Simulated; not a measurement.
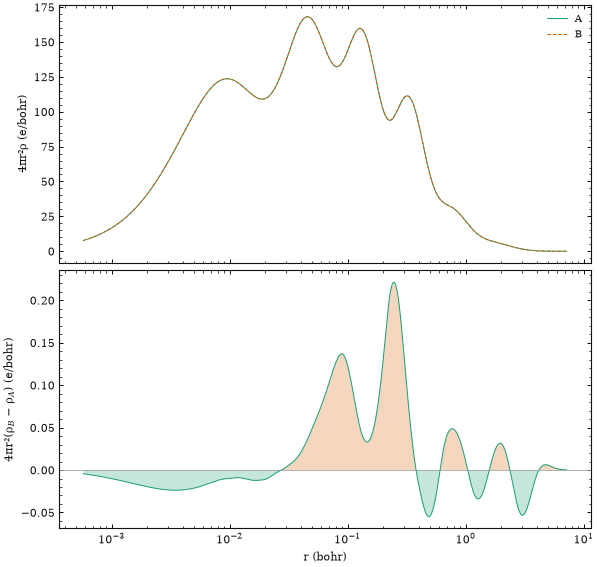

The Fr⁺ ion in [Rn] was computed by two methods: BP86; OLYP. Both runs are scalar-relativistic, spin-polarised and spherical. Computed with the in-house radial solver.

The plot shows both radial densities and the radial density of run B less that of run A; on the logarithmic r axis, areas aren't charges.

A is BP86 and B is OLYP.

Question: Where does the charge move between the methods?

Answer: B holds 0.074 electrons more than A where the difference is positive (most at r = 0.25 bohr) and as many fewer where it is negative (most at r = 0.49 bohr), out of 86 electrons.

Cost: of two timed runs behind this, the shorter took 0.35 s of wall time and the longer 0.36 s, on one thread (processor not recorded).
